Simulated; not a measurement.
# FOSi2 (SMILES F[Si]O[Si]) (doublet): what the fields show

The calculation's input:

```
crystal:
  periodic: [false, false, false]
  atoms:
    - {symbol: F, position_ang: [-0.917760, -0.240740, -2.724935]}
    - {symbol: O, position_ang: [0.405346, -0.237503, -0.567768]}
    - {symbol: Si, position_ang: [0.297901, 0.608106, -2.021580]}
    - {symbol: Si, position_ang: [0.520980, -1.059482, 0.863687]}
basis:
  gaussian: {orbitals: def2-TZVPD}
output: {forces: true, orbitals: {seedname: orbitals}}
magnetization: {spin_polarized: true, initial_magnetization: 1}
hamiltonian: {xc: {name: PBE0}}
```

Command:

```sh
dft run input.yaml --threads 1 --pin off --max-ram 2610MiB --events-out events.jsonl --progress --plain --runs-dir runs
```

Geometry: r2SCAN-D4/def2-SVP.

The calculation used an electronic-structure code, isolated molecule in a Gaussian basis; Kohn-Sham density functional theory, functional PBE0.

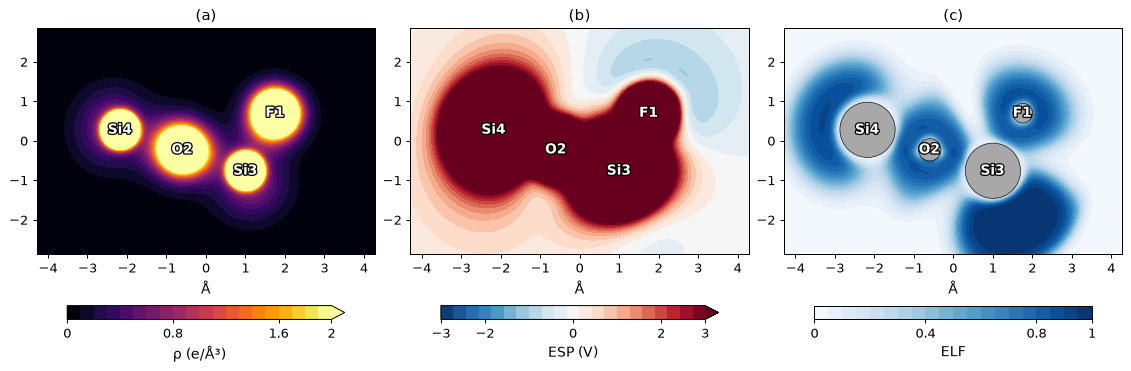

Figure 1. (a) electron density; (b) molecular electrostatic potential; (c) ELF on the molecular plane. Grey discs cover the atomic cores in the ELF map.

Read the bonding off the picture.

Answer. Atoms in the plane: F, O and Si. Si–F (1.64 Å): ρ is about 1.1 e/Å³ halfway; the ELF peaks at about 0.85 in the valence shell of F, 0.6 Å from its nucleus, and is about 0.55 at the midpoint. Si–O (1.65 Å): ρ is about 1.1 e/Å³ halfway; the ELF peaks at about 0.85 between the atoms, as expected for a polar covalent bond. The ELF also peaks beside Si3, O2, Si4 and F1, away from the bonds: non-bonding electrons, paired or unpaired. In this plane, outside the dense part of the molecule, the potential is most negative (−1.0 V) near F1.

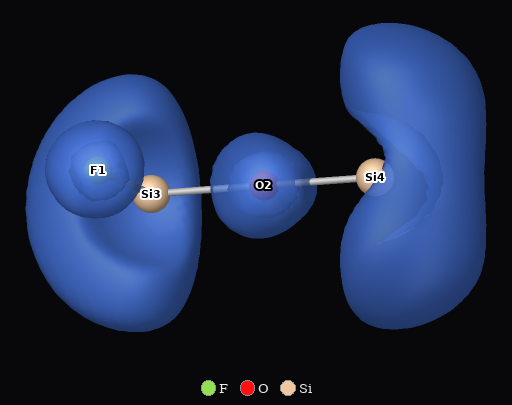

Figure 2. Isosurface of the ELF at 0.8 (blue), seen from one side. Core shells and regions of very low density are left out.

What do the ELF domains correspond to?

Answer. At this value the surface marks out one ring or bowl of non-bonding electrons around Si, one lobe on Si, pointing away from the bonds (non-bonding electrons), one region wrapped around F (its lone pairs, merged into a ring or cap) and one region wrapped around O (its lone pairs, merged into a ring or cap).

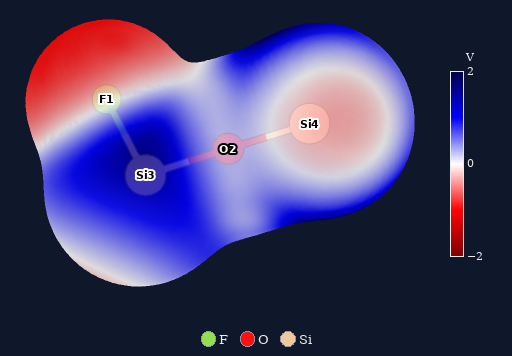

Figure 3. The electrostatic potential painted on the density surface at 0.002 e/bohr³, seen across its widest extent; the colour scale runs from red (negative) to blue (positive).

Describe the electrostatic potential map.

Answer. The most negative region (about −1.0 V) lies over F1, the most positive (about +1.9 V) over Si4.

Cost: the run behind this (4 atoms in its input) needed 34 s (wall time) on one thread of Intel Xeon Platinum 8259CL (Skylake/Cascade Lake). The host was shared, so the time is rough. The program was a development build.
